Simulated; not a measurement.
Geometry relaxation, with input and output: GaH3BrClO (part 2 of 2)

GaH3BrClO; RKS B3LYP/def2-SVP. The input holds or restrains some coordinates. It belongs to a series of runs on one base structure; here: pulled along the bonds that form and break, towards end B.

Geometry of the input (Å):
```
Ga 0.0000  0.0000  0.0000
O  0.0000  0.0000  2.1400
H  -0.9095  -0.2814  2.4771
Cl 1.9398  0.0000  -1.1200
H  -1.3596  0.0000  -0.7850
Br 0.5801  2.5152  0.8577
H  0.2824  1.2242  2.0160
```

```
  distance Ga 0 - Br 5 = 2.3960 Å
  distance H 6 - O 1 = 0.9870 Å
  distance Ga 0 - O 1 = 2.9732 Å
  distance H 6 - Br 5 = 2.7520 Å
1135 factors; integrals over basis functions are off by at most 6.6e-4 eV
mean field -137027.79368196 eV, -5035.6785370374 hartree, gradient 1.0e-5 eV, S^2 0.000000; 1 other end points of the search recorded, 0 dependent functions left out
the calculation of the forces begins
reference -137027.79393889 eV, -5035.6785464795 hartree; 47, 47 occupied and 64, 64 virtual orbitals, 1135 factors
Total energy: -137027.79393889 eV, -5035.6785464795 hartree
Atom 0 at     0.126687     0.561825    -0.496802 Å, force    -0.039954     0.497315     0.729170 eV/Å
Atom 1 at     0.018962    -0.141022     2.390105 Å, force     0.222606     0.781191    -0.429991 eV/Å
Atom 2 at    -0.902330    -0.170035     2.686466 Å, force    -0.013177     0.015088    -0.000600 eV/Å
Atom 3 at     1.980934    -0.333035    -1.110385 Å, force     0.018120    -0.007670    -0.000758 eV/Å
Atom 4 at    -1.275653     0.001153    -0.872194 Å, force     0.056075     0.016573     0.030210 eV/Å
Atom 5 at     0.320217     2.728436     0.507841 Å, force    -0.049297    -0.593790    -0.317973 eV/Å
Atom 6 at     0.264382     0.810679     2.480769 Å, force    -0.194372    -0.708706    -0.010057 eV/Å
Dipole moment:    -0.529399    -0.028765     0.212136 e Å
```

**Trajectory as extended XYZ (Å, eV, eV/Å), 8 frames, from step=1 to step=8**
```
7
Properties=species:S:1:pos:R:3:forces:R:3 step=1 energy=-137026.63947
Ga    0.0000    0.0000    0.0000    1.1078   1.7078   0.4635
O     0.0000    0.0000    2.1400   -0.8405   0.1144  -1.3053
H    -0.9095   -0.2814    2.4771    1.4921   0.8564  -0.3658
Cl    1.9398    0.0000   -1.1200   -0.7931  -0.7201   0.5642
H    -1.3596    0.0000   -0.7850    0.0805  -0.3955   0.3888
Br    0.5801    2.5152    0.8577   -0.3435  -0.2195   0.1331
H     0.2824    1.2242    2.0160   -0.7032  -1.3435   0.1215
7
Properties=species:S:1:pos:R:3:forces:R:3 step=2 energy=-137026.84447
Ga    0.0241    0.0925   -0.1183    1.0404   2.2533   0.8414
O     0.0082   -0.0002    2.2791    0.6548   1.2245  -1.8834
H    -0.9131   -0.2780    2.4823    0.5010   1.0073   0.1458
Cl    1.9421   -0.0066   -1.1218   -0.1249  -0.8186   0.0983
H    -1.3634   -0.0032   -0.7855   -0.2283  -0.4513   0.2702
Br    0.5906    2.5741    0.7091   -0.5930  -0.8695   0.0355
H     0.2447    1.0794    2.1409   -1.2500  -2.3457   0.4921
7
Properties=species:S:1:pos:R:3:forces:R:3 step=3 energy=-137027.16521
Ga    0.0531    0.2142   -0.2417    0.3247   2.3612   0.9085
O     0.0220   -0.0059    2.4078    0.3103  -1.2818  -1.1127
H    -0.9150   -0.2632    2.4890    0.2883   0.9168   0.1841
Cl    1.9503   -0.0198   -1.1269    0.6709  -0.9345  -0.3681
H    -1.3691   -0.0105   -0.7822   -0.2096  -0.4352   0.2409
Br    0.5898    2.5992    0.5654   -0.6829  -0.9329  -0.0656
H     0.2021    0.9441    2.2745   -0.7017   0.3063   0.2128
7
Properties=species:S:1:pos:R:3:forces:R:3 step=4 energy=-137027.44632
Ga    0.0733    0.3714   -0.3545    0.0254   1.5739   0.5367
O     0.0236   -0.0643    2.5141    0.2592  -1.2597  -0.7470
H    -0.9247   -0.2554    2.5026   -0.0171   0.4949   0.1795
Cl    1.9837   -0.0633   -1.1484    0.5004  -0.8195  -0.3206
H    -1.3734   -0.0275   -0.7703    0.1340  -0.2338   0.2435
Br    0.5717    2.6228    0.4360   -0.5936  -0.5898   0.0429
H     0.1790    0.8742    2.4063   -0.3083   0.8340   0.0651
7
Properties=species:S:1:pos:R:3:forces:R:3 step=5 energy=-137027.73032
Ga    0.1275    0.5161   -0.4728    0.1564   0.6240   0.6397
O     0.0210   -0.1184    2.4420   -0.3577   1.0894  -0.4196
H    -0.9438   -0.2301    2.5851    0.6406   0.1939  -0.0195
Cl    2.0169   -0.2374   -1.2087   -0.2615  -0.0968   0.0413
H    -1.3181   -0.0474   -0.7345    0.3341   0.0540   0.0525
Br    0.4561    2.7086    0.4676   -0.2360  -0.6592  -0.2730
H     0.1734    0.8666    2.5071   -0.2760  -1.2053  -0.0214
7
Properties=species:S:1:pos:R:3:forces:R:3 step=6 energy=-137027.74485
Ga    0.1762    0.5582   -0.5078   -0.0654   0.5441   0.7540
O    -0.0313   -0.1302    2.3746   -1.2644   0.6184   0.3217
H    -0.9498   -0.2070    2.7773    1.5144   0.1423  -0.7412
Cl    2.0075   -0.2930   -1.2528   -0.0400   0.0110   0.0426
H    -1.2388   -0.0345   -0.7632    0.0638   0.0230  -0.0389
Br    0.3923    2.7350    0.4915   -0.0518  -0.6750  -0.3432
H     0.1771    0.8296    2.4663   -0.1565  -0.6639   0.0049
7
Properties=species:S:1:pos:R:3:forces:R:3 step=7 energy=-137027.78661
Ga    0.1113    0.5850   -0.5142    0.2886   0.4331   0.8585
O     0.0558   -0.1187    2.3763    0.1774   0.8777  -0.4203
H    -0.8578   -0.2539    2.6580   -0.1479  -0.0503   0.0543
Cl    1.9669   -0.3640   -1.0704   -0.1049   0.0638  -0.0249
H    -1.2868    0.0121   -0.8486   -0.0672   0.0083  -0.0406
Br    0.3560    2.7441    0.4953   -0.1010  -0.5817  -0.3629
H     0.1877    0.8534    2.4895   -0.0450  -0.7510  -0.0642
7
Properties=species:S:1:pos:R:3:forces:R:3 step=8 energy=-137027.79368
Ga    0.1267    0.5618   -0.4968   -0.0400   0.4973   0.7292
O     0.0190   -0.1410    2.3901    0.2226   0.7812  -0.4300
H    -0.9023   -0.1700    2.6865   -0.0132   0.0151  -0.0006
Cl    1.9809   -0.3330   -1.1104    0.0181  -0.0077  -0.0008
H    -1.2757    0.0012   -0.8722    0.0561   0.0166   0.0302
Br    0.3202    2.7284    0.5078   -0.0493  -0.5938  -0.3180
H     0.2644    0.8107    2.4808   -0.1944  -0.7087  -0.0101
```

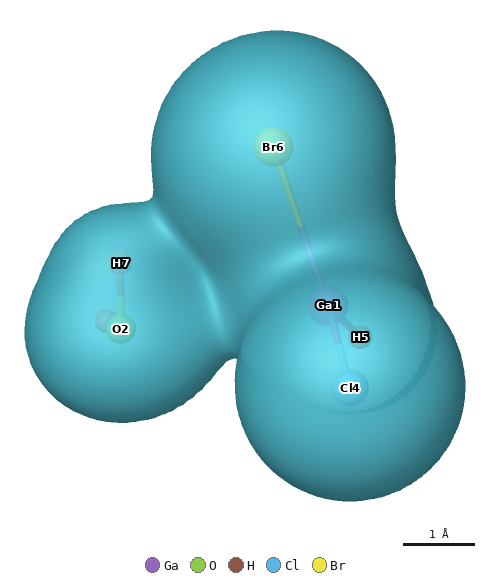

*Isosurface of the electron density at 0.05 e/Å³ (cyan), seen at an oblique angle.*

At this value the surface is in one piece. On the grid the lowest density along these lines, outside the cores, is 0.08 e/Å³ (Ga···O, 2.97 Å), 0.62 e/Å³ (Ga–Cl, 2.15 Å), 0.47 e/Å³ (Ga–Br, 2.40 Å) and 2.3 e/Å³ (O–H, 0.97 Å).

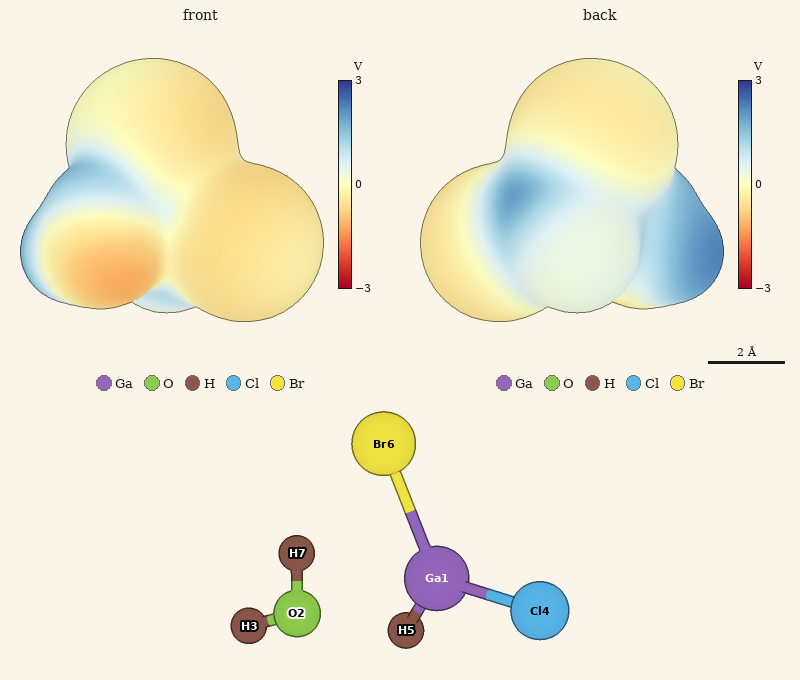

*The molecular electrostatic potential painted on the density surface at 0.001 e/bohr³, seen at a tilt and from behind; red is negative and blue positive. The bare structure is drawn below in the same view.*

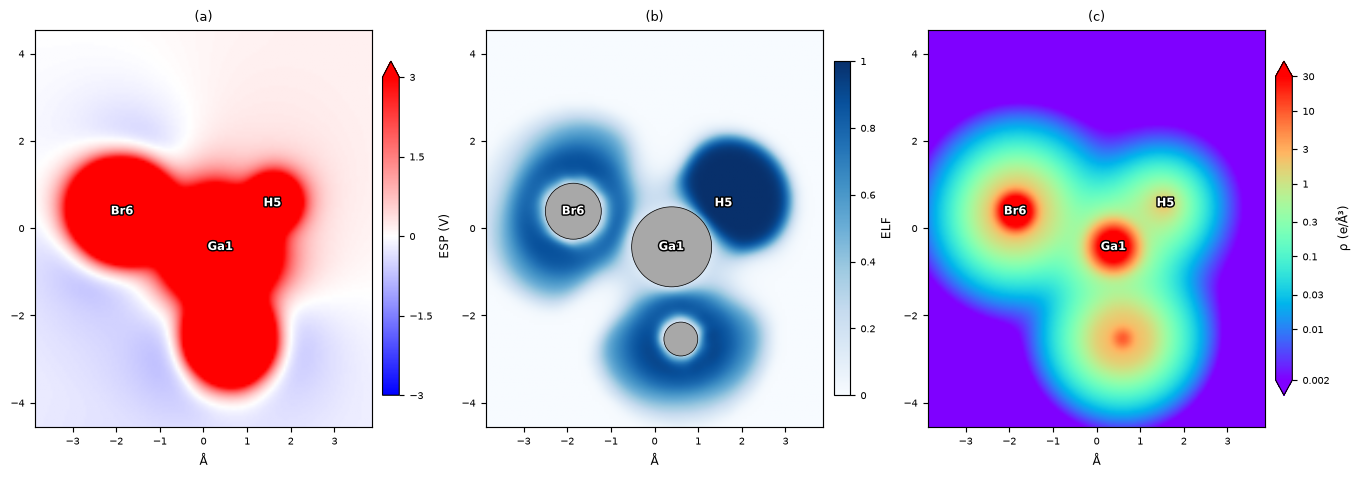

*(a) molecular electrostatic potential; (b) electron localisation function; (c) total electron density on the plane of atoms H5, Ga1 and Br6. Grey discs, where drawn, cover atomic cores.*

The section cuts through Ga, H and Br sites. Ga–Br (2.40 Å): ρ at the midpoint is about 0.53 e/Å³, with its minimum of 0.47 e/Å³ about 1.0 Å from Ga; the ELF peaks at about 0.75 in the valence shell of Br, 1.0 Å from its nucleus, and is about 0.65 at the midpoint. Ga–H (1.56 Å): ρ is about 1 e/Å³ halfway, with its minimum of 0.78 e/Å³ about 0.9 Å from Ga; the ELF climbs to about 1 towards the hydrogen, as it does in any bond to H.

Run time: the B3LYP/def2-SVP relaxation behind this (7 atoms in its input) needed 19 s on 4 threads of Intel Xeon Platinum 8259CL (Skylake/Cascade Lake), with a peak memory of 0.31 GiB. The command was `dft run input.yaml --threads 4 --pin off --max-ram 5120MiB --backend cpu --events-out ev --progress --plain --runs-dir out`. The host was shared with other jobs. The program was a development build.
